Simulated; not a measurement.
# HWI (element-swapped structure, charge +1): how the settings move a single-point run

Aim: see which settings change the result for HWI (element-swapped structure, charge +1), by how much, and at what cost.

Method: reference: DFT r2SCAN, plane waves, PAW, scalar-relativistic, no spin polarisation.

1 further run of the same task is left out (it didn't finish).

### Step 1. The starting structure

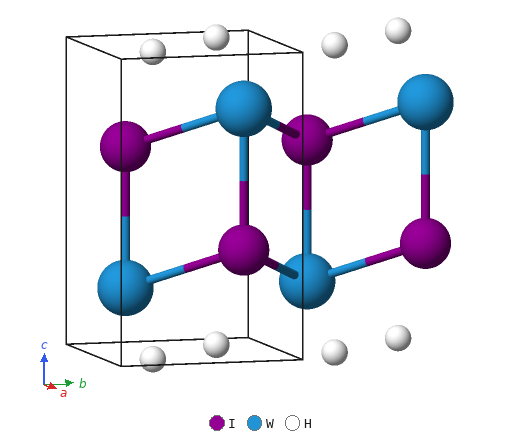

Start, viewed slightly off an axis; iodine purple, tungsten blue, hydrogen white. 1×2×1 cells are drawn. Atoms on the faces are drawn again on the opposite ones.

Structure file:

```
CELL_PARAMETERS angstrom
4.31789 0.00000 0.00000
0.00000 4.31789 0.00000
0.00000 0.00000 7.04086
ATOMIC_POSITIONS crystal
I 0.25000 0.25000 0.65560
I 0.75000 0.75000 0.34440
W 0.25000 0.25000 0.19600
W 0.75000 0.75000 0.80400
H 0.75000 0.25000 0.00000
H 0.25000 0.75000 0.00000
```

### Step 2. The reference run

input.yaml

```yaml
crystal:
  lattice:
    - [4.317886, 0.0, 0.0]
    - [0.0, 4.317886, 0.0]
    - [0.0, 0.0, 7.04086]
  atoms:
    - { symbol: I, position: [0.25, 0.25, 0.6556] }
    - { symbol: I, position: [0.75, 0.75, 0.3444] }
    - { symbol: W, position: [0.25, 0.25, 0.196] }
    - { symbol: W, position: [0.75, 0.75, 0.804] }
    - { symbol: H, position: [0.75, 0.25, 0.0] }
    - { symbol: H, position: [0.25, 0.75, 0.0] }
  symmetry: { tolerance: 0.0003 }
kpoints:
  mp_grid: { grid: [4, 4, 3], shift: [0, 0, 0] }
magnetization:
  spin_polarized: false
scf:
  occupations: { method: fermi_dirac }
hamiltonian:
  pseudopotentials: { kind: paw }
  xc: r2scan
total_charge: 1
basis:
  ecutwfc: 500
output:
  forces: true
  stress: true
  eigenvalues: true
```

Run with:

```console
$ dft run input.yaml --threads 1 --pin off --max-ram 2560MiB --backend cpu --events-out ev --progress --plain --runs-dir out
```

The program printed:

```text
Warning: RAYON_NUM_THREADS=1 ignored (pool sized by the plan → 1); use --threads N
Engine: dft, aarch64-unknown-linux-gnu
Pseudopotentials: kind: paw
Pseudopotential: I, paw, valence charge 17, recommended cutoff 500 eV (meta_gga), I.paw
Pseudopotential: W, paw, valence charge 14, recommended cutoff 500 eV (meta_gga), W.paw
Pseudopotential: H, paw, valence charge 1, recommended cutoff 500 eV (meta_gga), H.paw
Functional definition: r2SCAN
  parameter k0 = 0.174
  parameter k1 = 0.065
  parameter a1 = 4.9479
  exchange = r2scan_x(k0 = k0, k1 = k1, a1 = a1)
  correlation = r2scan_c
Crystal: 6 atoms, lattice volume = 131.271 Å³
Basis set: ecut = 500 eV, 3289 PW (Γ), exchange–correlation on 128×128×216 points (64 copies of the dense FFT grid, shifted against one another)
Bands: 38, of which v1, the nominal top of the filled ones, is band 32 counted from 1 (31 counted from 0)
Symmetry: 16 space group operations
Space group: P4/nmm (ITA 129), of the structure as read, at distance tolerance 1.5e-3 Å
k-points: 12 of 48
Non-local potential: I, projectors of the file, l = 0: 2, l = 1: 2, l = 2: 2, l = 3: 2
Non-local potential: W, projectors of the file, l = 0: 3, l = 1: 2, l = 2: 2, l = 3: 1
Non-local potential: H, projectors of the file, l = 0: 2, l = 1: 1
PAW form: soft (Blöchl's): semilocal exchange-correlation on the pseudo side does not see the compensation charge
PAW frozen core: I, regenerated for the run's functional (the file was generated under x = pbe(κ = 0.804, μ = 0.2195149727645171), c = pbe(β = 0.06672455060314922))
PAW frozen core: W, regenerated for the run's functional (the file was generated under x = pbe(κ = 0.804, μ = 0.2195149727645171), c = pbe(β = 0.06672455060314922))
PAW one-centre angular grid: I, 590 points (default); XC on 160 Gauss nodes
PAW one-centre angular grid: W, 590 points (default); XC on 160 Gauss nodes
PAW one-centre angular grid: H, 302 points (default); XC on 160 Gauss nodes
Initial density: superposition of atomic densities (neutral atoms scaled as one to the charged cell's electrons: chi_scale 0, normalization atom), corrected by the library's trained network
Initial wavefunctions: pseudopotential atomic-orbital guess
Functional: x = r2scan, c = r2scan; τ floored in thin density (d = 2e-4 eV/Å³)
SCF iter   1: F=—  HF=-35880.735355 eV  |F-HF|=—  |Δ(HF+E_count)|=         —  Δρ=3.55e-2  dr2=2.87e0  dr2_τ=5.64e-2  ethr=1.77e-3  ⟨swp⟩=6.3  Hψ=1957  notcnv=0
preconditioner: auto → Kerker (q_TF=auto, 2.414 Å⁻¹)  [metal: Δε(μ)=0.050 eV  Ē_g=5.443 eV  σ=0.100 eV  W_gap=0.12  n_scr=36 (ndim 8)  ℏωp=16.8 eV  f_vac=0.000  D(μ)=12.16/eV (n_scr^D=140)]
SCF iter   2: F=—  HF=-35880.080430 eV  |F-HF|=—  |Δ(HF+E_count)|=   6.55e-1  Δρ=1.87e-2  dr2=1.00e0  dr2_τ=8.76e-3  ethr=1.77e-3  ⟨swp⟩=2.3  Hψ=836  notcnv=0
SCF iter   3: F=—  HF=-35879.855489 eV  |F-HF|=—  |Δ(HF+E_count)|=   2.25e-1  Δρ=3.98e-3  dr2=6.30e-2  dr2_τ=3.74e-3  ethr=1.59e-3  ⟨swp⟩=2.8  Hψ=710  notcnv=0
SCF iter   4: F=—  HF=-35879.857709 eV  |F-HF|=—  |Δ(HF+E_count)|=   2.22e-3  Δρ=1.77e-3  dr2=9.87e-3  dr2_τ=1.19e-4  ethr=1.00e-4  ⟨swp⟩=2.1  Hψ=746  notcnv=0
SCF iter   5: F=—  HF=-35879.858763 eV  |F-HF|=—  |Δ(HF+E_count)|=   1.05e-3  Δρ=4.95e-4  dr2=1.00e-3  dr2_τ=8.99e-6  ethr=1.57e-5  ⟨swp⟩=2.0  Hψ=596  notcnv=0
SCF iter   6: F=—  HF=-35879.858921 eV  |F-HF|=—  |Δ(HF+E_count)|=   1.58e-4  Δρ=1.66e-4  dr2=5.60e-5  dr2_τ=3.45e-6  ethr=1.59e-6  ⟨swp⟩=2.0  Hψ=664  notcnv=0
SCF iter   7: F=—  HF=-35879.858927 eV  |F-HF|=—  |Δ(HF+E_count)|=   5.77e-6  Δρ=7.79e-5  dr2=1.39e-5  dr2_τ=1.11e-6  ethr=8.88e-8  ⟨swp⟩=2.2  Hψ=829  notcnv=0
SCF iter   8: F=—  HF=-35879.858927 eV  |F-HF|=—  |Δ(HF+E_count)|=   3.95e-7  Δρ=3.02e-5  dr2=1.51e-6  dr2_τ=1.88e-7  ethr=2.21e-8  ⟨swp⟩=2.2  Hψ=683  notcnv=0
SCF iter   9: F=—  HF=-35879.858928 eV  |F-HF|=—  |Δ(HF+E_count)|=   3.05e-7  Δρ=1.12e-5  dr2=1.06e-7  dr2_τ=6.27e-9  ethr=2.39e-9  ⟨swp⟩=2.2  Hψ=686  notcnv=0
SCF iter  10: F=-35879.858928 eV  HF=-35879.858928 eV  |F-HF|=4.60e-9  |Δ(HF+E_count)|=   9.46e-8  Δρ=5.45e-6  dr2=2.21e-8  dr2_τ=1.82e-9  ethr=1.59e-10  ⟨swp⟩=6.6  Hψ=1944  notcnv=0
SCF 1 converged in 10 iterations: F = -35879.858928 eV  dr2 = 2.21e-8
SCF converged after 10 iterations
Free energy (F): -35879.858928 eV
Harris-Foulkes:  -35879.858928 eV  (|F-HF|=4.60e-9)
Internal energy: -35879.487112 eV  (E = F + TS)
E sigma→0 (E₀):  -35879.673020 eV
Entropy (-TS):   -0.371816 eV (-61.969 meV/atom)
Fermi energy:    9.783813 eV
--- Per-component energies (eV) ---
  E_band       = -1249.779309
  E_kinetic    = 1264.362493
  E_local      = -5699.955933  (includes V_loc(G=0)·N_el)
  E_nonlocal   = -172.907979
  E_hartree    = 2610.096779
  E_xc         = -729.762007
  E_vxc        = -783.783238  (∫ρ·V_xc dr)
  E_paw        = -26862.720987  (= ΣΔE_a)
  E_vpaw       = -1119.745986  (= ΣTr[D̂ρ^β])
  E_aug_tail   = -0.000777  (compensation charges beyond the density's cutoff)
  E_vtau       = 42.059157  (kinetic-family band-sum trace: ∫τ·v_τ [+ j·A + Jᵃ·Aᵃ] dr)
  E_ewald      = -6287.568910
  E_core_change = -1.029792  (= ΣΔE_core)
  E_smearing   = -0.371816  (= −TS)
  E_closure    = -0.000000  (closes the sum)
  E_deformation_potential = 14.834951  (in the stress; not in F)
  Σ components = -35879.858928   (vs F -35879.858928, Δ=0.00e0)
--- Forces (eV/Å), atoms counted from 1 ---
  atom   1  I      0.00000000     0.00000000     0.07004045
  atom   2  I      0.00000000     0.00000000    -0.07004045
  atom   3  W      0.00000000     0.00000000    -0.94460377
  atom   4  W      0.00000000     0.00000000     0.94460377
  atom   5  H      0.00000000     0.00000000    -0.00000000
  atom   6  H      0.00000000     0.00000000     0.00000000
  max |Σ_I F_I| component: 0.00e0 eV/Å
--- Stress (GPa, compression-positive) ---
      -19.676019       0.000000       0.000000
        0.000000     -19.676019       0.000000
        0.000000       0.000000     -16.048852
  P = ⅓ Tr σ = -18.4670 GPa (-184.670 kbar)
--- Band table (eV; the first three rows and the last of 12) ---
  k-point 0: bands = ["-67.0057", "-67.0054", "-37.6121", "-37.6108", "-37.6107", "-37.6107", "-37.6084", "-37.6084", "-37.5994", "-37.5986", "-37.5976", "-37.5972", "-30.5600", "-30.5523", "-30.5104", "-30.5104", "-30.5067", "-30.5067", "-5.1088", "-4.0945", "3.2746", "5.6135", "5.6135", "5.8045", "6.2311", "6.4196", "7.0476", "7.0476", "8.6875", "9.3243", "9.3358", "9.3358", "9.4830", "9.8287", "10.2036", "10.2036", "10.2608", "11.2259"]
  k-point 1: bands = ["-67.0057", "-67.0054", "-37.6121", "-37.6108", "-37.6107", "-37.6107", "-37.6084", "-37.6084", "-37.5994", "-37.5986", "-37.5976", "-37.5972", "-30.5595", "-30.5528", "-30.5103", "-30.5103", "-30.5068", "-30.5068", "-5.0667", "-4.1374", "3.3134", "4.8802", "5.5843", "5.5843", "6.2580", "7.0812", "7.0812", "7.5295", "8.5732", "9.2217", "9.2217", "9.5196", "9.7835", "9.7868", "10.3939", "10.4538", "10.4538", "11.0675"]
  k-point 2: bands = ["-67.0056", "-67.0055", "-37.6118", "-37.6110", "-37.6104", "-37.6104", "-37.6089", "-37.6088", "-37.5991", "-37.5982", "-37.5976", "-37.5975", "-30.5587", "-30.5533", "-30.5122", "-30.5096", "-30.5095", "-30.5069", "-4.8747", "-4.1227", "3.6519", "4.1734", "5.0792", "5.6995", "5.9091", "6.5641", "7.1160", "7.4591", "8.8978", "8.9831", "9.2331", "9.5221", "9.7140", "9.8908", "10.4840", "10.5115", "10.7042", "11.7771"]
  k-point 11: bands = ["-67.0055", "-67.0055", "-37.6112", "-37.6112", "-37.6110", "-37.6110", "-37.6083", "-37.6083", "-37.5985", "-37.5985", "-37.5974", "-37.5974", "-30.5552", "-30.5552", "-30.5154", "-30.5154", "-30.5102", "-30.5102", "-4.2425", "-4.2425", "4.0696", "4.0696", "5.2086", "5.2086", "5.2162", "5.2162", "6.4626", "6.4626", "9.7582", "9.7582", "10.0139", "10.0139", "10.1282", "10.1282", "10.5066", "10.5066", "11.0380", "11.0380"]
```

It took 13 s on 1 thread of Arm Neoverse V1, shared host; peak memory 0.63 GiB.

### Step 3. Variant: occupations.width 0.3, dr2_threshold 1.0e-06

input.yaml, as its differences from that of step 2:

```diff
@@ -18,3 +18,4 @@
 scf:
-  occupations: { method: fermi_dirac }
+  occupations: { method: fermi_dirac, width: 0.3 }
+  convergence: { dr2_threshold: 1.0e-06 }
 hamiltonian:
@@ -29 +30,5 @@
   eigenvalues: true
+  write_density: true
+  write_potential: true
+  elf: true
+  volumetric_format: npy
```

Run with:

```console
$ dft run input.yaml --threads 1 --pin off --max-ram 2560MiB --backend cpu --events-out ev --progress --plain --runs-dir out
```

The program printed:

```text
Warning: scf.convergence.dr2_threshold = 1e-6 eV is looser than this run's default, which is 1e-7 eV or tighter. The error in the forces grows as the threshold's square root, so leave the key out unless less accurate forces are enough
Warning: output.stress: scf.convergence.dr2_threshold = 1e-6 eV is looser than the 6e-10 eV advised for a printed stress (1e-10 eV for each atom of the cell: 6). What an SCF threshold leaves in a stress goes as its square root, and in the free energy as the threshold itself, and one threshold admits the most on a small cell: of the crystals measured, under no hybrid functional and no lock of the moments, on runs that ended without the residual-converged pass, on stresses that held no estimate of that error, the worst erred by over 100 MPa in a component at 1e-7 eV an atom and by under 5 at 1e-10. Set scf.convergence.dr2_threshold to 6e-10 eV or tighter. The threshold is an SCF's pass mark: one that does not reach it within its budget of iterations ends unconverged, or closes short of it on a stop that the run arms, and scf.convergence.dr2_threshold's page says what that costs each kind of run
Warning: RAYON_NUM_THREADS=1 ignored (pool sized by the plan → 1); use --threads N
band count auto-derived: 42 (N_el = 63.0; filled up to band 32; 38 by the electrons, moments and atoms)
[... 11 set-up lines as earlier in the session ...]
Crystal: 6 atoms, lattice volume = 131.271 Å³
Basis set: ecut = 500 eV, 3289 PW (Γ), exchange–correlation on 128×128×216 points (64 copies of the dense FFT grid, shifted against one another)
Bands: 42, of which v1, the nominal top of the filled ones, is band 32 counted from 1 (31 counted from 0)
[... 2 set-up lines as earlier in the session ...]
k-points: 12 of 48
[... 12 set-up lines as earlier in the session ...]
SCF iter   1: F=—  HF=-35882.013417 eV  |F-HF|=—  |Δ(HF+E_count)|=         —  Δρ=3.56e-2  dr2=3.04e0  dr2_τ=5.48e-2  ethr=1.77e-3  ⟨swp⟩=6.6  Hψ=2205  notcnv=0
preconditioner: auto → Kerker (q_TF=auto, 2.414 Å⁻¹)  [metal: Δε(μ)=0.050 eV  Ē_g=6.777 eV  σ=0.300 eV  W_gap=0.04  n_scr=36 (ndim 8)  ℏωp=16.8 eV  f_vac=0.000  D(μ)=9.10/eV (n_scr^D=106)]
SCF iter   2: F=—  HF=-35881.301343 eV  |F-HF|=—  |Δ(HF+E_count)|=   7.12e-1  Δρ=1.85e-2  dr2=1.07e0  dr2_τ=8.27e-3  ethr=1.77e-3  ⟨swp⟩=2.1  Hψ=897  notcnv=0
SCF iter   3: F=—  HF=-35881.053449 eV  |F-HF|=—  |Δ(HF+E_count)|=   2.48e-1  Δρ=3.58e-3  dr2=6.48e-2  dr2_τ=2.62e-3  ethr=1.70e-3  ⟨swp⟩=2.0  Hψ=792  notcnv=0
SCF iter   4: F=—  HF=-35881.056643 eV  |F-HF|=—  |Δ(HF+E_count)|=   3.19e-3  Δρ=1.73e-3  dr2=1.02e-2  dr2_τ=9.99e-5  ethr=1.03e-4  ⟨swp⟩=2.3  Hψ=814  notcnv=0
SCF iter   5: F=—  HF=-35881.057449 eV  |F-HF|=—  |Δ(HF+E_count)|=   8.05e-4  Δρ=5.37e-4  dr2=1.36e-3  dr2_τ=3.73e-5  ethr=1.61e-5  ⟨swp⟩=2.1  Hψ=685  notcnv=0
SCF iter   6: F=—  HF=-35881.057558 eV  |F-HF|=—  |Δ(HF+E_count)|=   1.10e-4  Δρ=2.70e-4  dr2=2.11e-4  dr2_τ=2.63e-5  ethr=2.16e-6  ⟨swp⟩=2.2  Hψ=774  notcnv=0
SCF iter   7: F=—  HF=-35881.057536 eV  |F-HF|=—  |Δ(HF+E_count)|=   2.23e-5  Δρ=8.62e-5  dr2=1.37e-5  dr2_τ=1.10e-6  ethr=3.34e-7  ⟨swp⟩=2.2  Hψ=759  notcnv=0
SCF iter   8: F=—  HF=-35881.057539 eV  |F-HF|=—  |Δ(HF+E_count)|=   3.57e-6  Δρ=2.96e-5  dr2=1.18e-6  dr2_τ=8.62e-8  ethr=2.17e-8  ⟨swp⟩=2.1  Hψ=781  notcnv=0
SCF iter   9: F=-35881.057540 eV  HF=-35881.057540 eV  |F-HF|=9.39e-9  |Δ(HF+E_count)|=   5.20e-7  Δρ=1.03e-5  dr2=1.19e-7  dr2_τ=1.36e-8  ethr=1.59e-9  ⟨swp⟩=13.4  Hψ=4276  notcnv=0
SCF 1 converged in 9 iterations: F = -35881.057540 eV  dr2 = 1.19e-7
SCF converged after 9 iterations
Free energy (F): -35881.057540 eV
Harris-Foulkes:  -35881.057540 eV  (|F-HF|=9.39e-9)
Internal energy: -35878.681639 eV  (E = F + TS)
E sigma→0 (E₀):  -35879.869590 eV
Entropy (-TS):   -2.375901 eV (-395.983 meV/atom)
Fermi energy:    9.771367 eV
--- Per-component energies (eV) ---
  E_band       = -1247.217642
  E_kinetic    = 1265.676703
  E_local      = -5702.459254  (includes V_loc(G=0)·N_el)
  E_nonlocal   = -172.519412
  E_hartree    = 2611.724112
  E_xc         = -729.836009
  E_vxc        = -783.867727  (∫ρ·V_xc dr)
  E_paw        = -26862.668294  (= ΣΔE_a)
  E_vpaw       = -1119.544678  (= ΣTr[D̂ρ^β])
  E_aug_tail   = -0.000786  (compensation charges beyond the density's cutoff)
  E_vtau       = 42.051314  (kinetic-family band-sum trace: ∫τ·v_τ [+ j·A + Jᵃ·Aᵃ] dr)
  E_ewald      = -6287.568910
  E_core_change = -1.029792  (= ΣΔE_core)
  E_smearing   = -2.375901  (= −TS)
  E_closure    = 0.000000  (closes the sum)
  E_deformation_potential = 14.834951  (in the stress; not in F)
  Σ components = -35881.057540   (vs F -35881.057540, Δ=0.00e0)
--- Forces (eV/Å), atoms counted from 1 ---
  atom   1  I      0.00000000     0.00000000     0.10113420
  atom   2  I      0.00000000     0.00000000    -0.10113420
  atom   3  W      0.00000000     0.00000000    -0.90866701
  atom   4  W      0.00000000     0.00000000     0.90866701
  atom   5  H      0.00000000     0.00000000     0.00000000
  atom   6  H      0.00000000     0.00000000     0.00000000
  max |Σ_I F_I| component: 0.00e0 eV/Å
--- Stress (GPa, compression-positive) ---
      -17.886926       0.000000       0.000000
        0.000000     -17.886926       0.000000
        0.000000       0.000000     -14.193430
  P = ⅓ Tr σ = -16.6558 GPa (-166.558 kbar)
--- Band table (eV; the first three rows and the last of 12) ---
  k-point 0: bands = ["-66.9863", "-66.9861", "-37.5537", "-37.5536", "-37.5536", "-37.5525", "-37.5514", "-37.5514", "-37.5473", "-37.5465", "-37.5455", "-37.5451", "-30.5298", "-30.5222", "-30.5075", "-30.5075", "-30.5038", "-30.5038", "-5.0779", "-4.0613", "3.2825", "5.6374", "5.6374", "5.8278", "6.2339", "6.4345", "7.0724", "7.0724", "8.7154", "9.2983", "9.3674", "9.3674", "9.4219", "9.7634", "10.2347", "10.2375", "10.2375", "11.2399", "11.7660", "13.2889", "15.3405", "16.4417"]
  k-point 1: bands = ["-66.9863", "-66.9861", "-37.5538", "-37.5536", "-37.5536", "-37.5525", "-37.5514", "-37.5514", "-37.5473", "-37.5465", "-37.5455", "-37.5451", "-30.5293", "-30.5227", "-30.5075", "-30.5075", "-30.5039", "-30.5039", "-5.0356", "-4.1044", "3.3214", "4.8980", "5.6083", "5.6083", "6.2605", "7.1056", "7.1056", "7.5455", "8.6003", "9.2545", "9.2545", "9.4579", "9.7224", "9.7545", "10.3830", "10.4871", "10.4871", "11.0683", "11.9646", "12.6130", "15.2529", "15.9439"]
  k-point 2: bands = ["-66.9863", "-66.9861", "-37.5536", "-37.5534", "-37.5533", "-37.5526", "-37.5519", "-37.5518", "-37.5469", "-37.5462", "-37.5455", "-37.5454", "-30.5287", "-30.5234", "-30.5091", "-30.5067", "-30.5066", "-30.5041", "-4.8430", "-4.0891", "3.6584", "4.1912", "5.1033", "5.7159", "5.9184", "6.5722", "7.1379", "7.4656", "8.9183", "8.9934", "9.2600", "9.4992", "9.7385", "9.9224", "10.4494", "10.4930", "10.6700", "11.7893", "11.8515", "14.2488", "15.3931", "15.5750"]
  k-point 11: bands = ["-66.9861", "-66.9861", "-37.5540", "-37.5540", "-37.5529", "-37.5529", "-37.5513", "-37.5513", "-37.5464", "-37.5464", "-37.5453", "-37.5453", "-30.5250", "-30.5250", "-30.5125", "-30.5125", "-30.5073", "-30.5073", "-4.2094", "-4.2094", "4.0886", "4.0886", "5.2215", "5.2215", "5.2269", "5.2269", "6.4803", "6.4803", "9.7420", "9.7420", "10.0434", "10.0434", "10.0894", "10.0894", "10.5391", "10.5391", "11.0125", "11.0125", "12.0974", "12.0974", "14.5848", "14.5848"]
```

It took 16 s on 1 thread of Arm Neoverse V1, shared host; peak memory 0.62 GiB.

Changing the smearing and convergence setting moves the energy by -32.8 meV/atom (σ→0 values), and the pressure goes from -18.5 to -16.7 GPa and the largest force goes from 0.94 to 0.91 eV/Å. These settings are too coarse to quote as the system's properties.

(Part 1 of 2 ends here.)
